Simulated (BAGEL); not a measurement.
**GaHSCl2 (SMILES [SH][Ga]([Cl])[Cl]) at B3LYP/6-31G(d) (density fitting with qzvpp-jkfit, spherical functions)**

Aim: the energy change on altering one bond length of GaHSCl2 at B3LYP/6-31G* (density fitting with qzvpp-jkfit, spherical functions), from 2 runs. 

The results are computed with BAGEL 1.2.2.

4 further runs of the same task are left out: 1 that didn't finish, 3 set aside as unsound or not needed.

### 1 Starting point

The species is GaHSCl2 (5 atoms), meant as a singlet with charge 0. As SMILES, `[SH][Ga]([Cl])[Cl]`. The shape is that of a PBE0-D4/def2-TZVP optimisation.

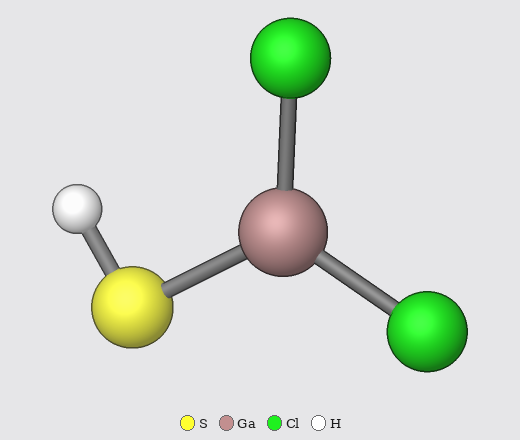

Viewed from a chosen angle; sulfur yellow, gallium pink, chlorine green, hydrogen white.

### 2 The energy at B3LYP/6-31G(d) (density fitting with qzvpp-jkfit, spherical functions)

Input file input.json:

```json
{ "bagel" : [

{
  "title" : "molecule",
  "basis" : "6-31gs.json",
  "df_basis" : "qzvpp-jkfit",
  "angstrom" : "true",
  "geometry" : [
    { "atom" : "S", "xyz" : [    0.072700,    1.687100,    0.391900 ] },
    { "atom" : "Ga", "xyz" : [    0.276600,   -0.453100,    0.065500 ] },
    { "atom" : "Cl", "xyz" : [    1.930400,   -1.504800,    0.876600 ] },
    { "atom" : "Cl", "xyz" : [   -1.158100,   -1.543300,   -1.063000 ] },
    { "atom" : "H", "xyz" : [   -1.071600,    1.740400,   -0.312400 ] }
  ]
},
{ "title" : "ks", "xc_func" : "b3lyp" },
{ "title" : "print", "file" : "orbitals.molden", "orbitals" : "true" }

]}
```

The basis set 6-31G* is read from a file made from the Basis Set Exchange's data (not shown).

Started as:

```
BAGEL_NUM_THREADS=1 BAGEL input.json > input.out
```

Standard output:

```text
* using 1 threads per process

  ===============================================================
  ===============================================================

  *** Geometry ***

  { "atom" : "S", "xyz" : [      0.137383,      3.188157,      0.740584 ] },
  { "atom" : "Ga", "xyz" : [      0.522698,     -0.856235,      0.123777 ] },
  { "atom" : "Cl", "xyz" : [      3.647927,     -2.843660,      1.656534 ] },
  { "atom" : "Cl", "xyz" : [     -2.188492,     -2.916414,     -2.008779 ] },
  { "atom" : "H", "xyz" : [     -2.025031,      3.288879,     -0.590350 ] },

  Number of auxiliary basis functions:      668

  Since a DF basis is specified, we compute 2- and 3-index integrals:
    o Being stored without compression. Storage requirement is 0.041 GB

  Number of basis functions:       88
  Number of electrons      :       82

    * METHOD: MOLECULE                             0.39

  *** Kohn-Sham DFT ***

    * Removing 8539 points whose weight is below 1.00e-10
    * Grid points: 65991

  === Nuclear Repulsion ===
   519.5328036978

       - DIIS with orbital gradients will be used.

  === KS iteration (b3lyp / 6-31gs.json) ===
      0      -3157.74652513          0.12957275           0.38
      1      -2997.33794157          0.18465848           0.39
      2      -3146.28099397          0.09884899           0.35
      3      -3175.30388886          0.12967832           0.34
      4      -3213.12137144          0.15337786           0.36
      5      -3197.91737874          0.18673316           0.37
      6      -3197.11824508          0.17120680           0.36
      7      -3176.46863322          0.13481717           0.37
      8      -3159.58159798          0.13241507           0.36
      9      -3242.38971009          0.04999680           0.35
     10      -3240.68298703          0.10931530           0.35
     11      -3242.51489436          0.06905226           0.36
     12      -3243.66300391          0.02996047           0.36
     13      -3243.89710608          0.00613091           0.35
     14      -3243.94528807          0.00099768           0.35
     15      -3243.94537158          0.00089149           0.35
     16      -3243.94638361          0.00012943           0.39
     17      -3243.94639630          0.00001099           0.36
     18      -3243.94639637          0.00000713           0.35
     19      -3243.94639644          0.00000180           0.34
     20      -3243.94639644          0.00000095           0.35
     21      -3243.94639644          0.00000030           0.35
     22      -3243.94639644          0.00000012           0.37
     23      -3243.94639644          0.00000002           0.33
     24      -3243.94639644          0.00000001           0.34
     25      -3243.94639644          0.00000000           0.35
    * SCF iteration converged.

    * Permanent dipole moment:
           (    0.357152,    -0.504061,     0.116373) a.u.

    * METHOD: KS                                   9.52

    * METHOD: PRINT                                0.01

  ===============================================================
```

It took 11 s on 1 thread of Intel Xeon 6975P-C (Granite Rapids), shared host; peak memory 0.37 GiB.

### 3 The distorted shape

Input file calc.json:

```json
{ "bagel" : [

{
  "title" : "molecule",
  "basis" : "6-31gs.json",
  "df_basis" : "qzvpp-jkfit",
  "angstrom" : "true",
  "geometry" : [
    { "atom" : "S", "xyz" : [    0.416032,    1.671108,    0.603216 ] },
    { "atom" : "Ga", "xyz" : [    0.619932,   -0.469092,    0.276816 ] },
    { "atom" : "Cl", "xyz" : [    2.273732,   -1.520792,    1.087916 ] },
    { "atom" : "Cl", "xyz" : [   -0.814768,   -1.559292,   -0.851684 ] },
    { "atom" : "H", "xyz" : [   -1.071600,    1.740400,   -0.312400 ] }
  ]
},
{
  "title" : "ks",
  "xc_func" : "b3lyp"
},
{
  "title" : "print",
  "file" : "orbitals.molden",
  "orbitals" : "true"
}

]}
```

The basis set 6-31G* is read from a file made from the Basis Set Exchange's data (not shown).

Started as:

```
BAGEL_NUM_THREADS=1 BAGEL calc.json > calc.out
```

Standard output:

```text
* using 1 threads per process

  ===============================================================
  ===============================================================

  *** Geometry ***

  { "atom" : "S", "xyz" : [      0.786187,      3.157936,      1.139913 ] },
  { "atom" : "Ga", "xyz" : [      1.171502,     -0.886455,      0.523106 ] },
  { "atom" : "Cl", "xyz" : [      4.296731,     -2.873880,      2.055863 ] },
  { "atom" : "Cl", "xyz" : [     -1.539688,     -2.946635,     -1.609450 ] },
  { "atom" : "H", "xyz" : [     -2.025031,      3.288879,     -0.590350 ] },

  Number of auxiliary basis functions:      668

  Since a DF basis is specified, we compute 2- and 3-index integrals:
    o Being stored without compression. Storage requirement is 0.041 GB

  Number of basis functions:       88
  Number of electrons      :       82

    * METHOD: MOLECULE                             0.41

  *** Kohn-Sham DFT ***

    * Removing 8340 points whose weight is below 1.00e-10
    * Grid points: 66190

  === Nuclear Repulsion ===
   517.4354701236

       - DIIS with orbital gradients will be used.

  === KS iteration (b3lyp / 6-31gs.json) ===
      0      -3157.90387736          0.12889436           0.40
      1      -2990.28027003          0.19470019           0.44
      2      -3147.80806707          0.10367841           0.36
      3      -3173.76945639          0.13660283           0.36
      4      -3222.51350706          0.17796549           0.39
      5      -3222.27128708          0.18151473           0.37
      6      -3222.28990799          0.18139746           0.36
      7      -3177.21848574          0.12993801           0.39
      8      -3155.97651315          0.12184614           0.37
      9      -3241.64765271          0.05278792           0.36
     10      -3182.95924520          0.12650584           0.37
     11      -3185.15278871          0.12924885           0.38
     12      -3186.30359871          0.13466124           0.37
     13      -3188.59523702          0.15435094           0.37
     14      -3239.59697052          0.05971825           0.37
     15      -3240.67104052          0.07770871           0.37
     16      -3242.89356479          0.04669284           0.36
     17      -3243.74353057          0.01399431           0.36
     18      -3243.86634398          0.00817432           0.37
     19      -3243.90341659          0.00218697           0.35
     20      -3243.90591607          0.00111788           0.37
     21      -3243.90727900          0.00020093           0.36
     22      -3243.90730838          0.00002255           0.35
     23      -3243.90730873          0.00001385           0.35
     24      -3243.90730892          0.00000635           0.35
     25      -3243.90730897          0.00000105           0.35
     26      -3243.90730897          0.00000053           0.36
     27      -3243.90730897          0.00000008           0.34
     28      -3243.90730897          0.00000007           0.36
     29      -3243.90730897          0.00000001           0.35
     30      -3243.90730897          0.00000000           0.36
    * SCF iteration converged.

    * Permanent dipole moment:
           (    0.323647,    -0.502740,     0.095716) a.u.

    * METHOD: KS                                  11.66

    * METHOD: PRINT                                0.01

  ===============================================================
```

It took 13 s on 1 thread of Intel Xeon 6975P-C (Granite Rapids), shared host; peak memory 0.37 GiB.

### 4 What came out

At B3LYP/6-31G* (density fitting with qzvpp-jkfit, spherical functions):

```
                                                         quantity           value
                                        first shape: total energy  -3243.94640 Eh
                                       first shape: dipole moment          1.60 D
                                         first shape: HOMO energy        -8.06 eV
                                         first shape: LUMO energy        -1.99 eV
                                       first shape: HOMO–LUMO gap         6.07 eV
                                    distorted shape: total energy  -3243.90731 Eh
                                   distorted shape: dipole moment          1.54 D
                                     distorted shape: HOMO energy        -8.04 eV
                                     distorted shape: LUMO energy        -2.60 eV
                                   distorted shape: HOMO–LUMO gap         5.43 eV
energy change with the S1–H5 bond stretched from 1.345 to 1.748 Å        1.064 eV
```

In words: With the S1–H5 bond stretched from 1.345 to 1.748 Å the energy rises by 1.06 eV (25 kcal/mol). The first shape isn't relaxed at this level, so the change isn't measured from a minimum.
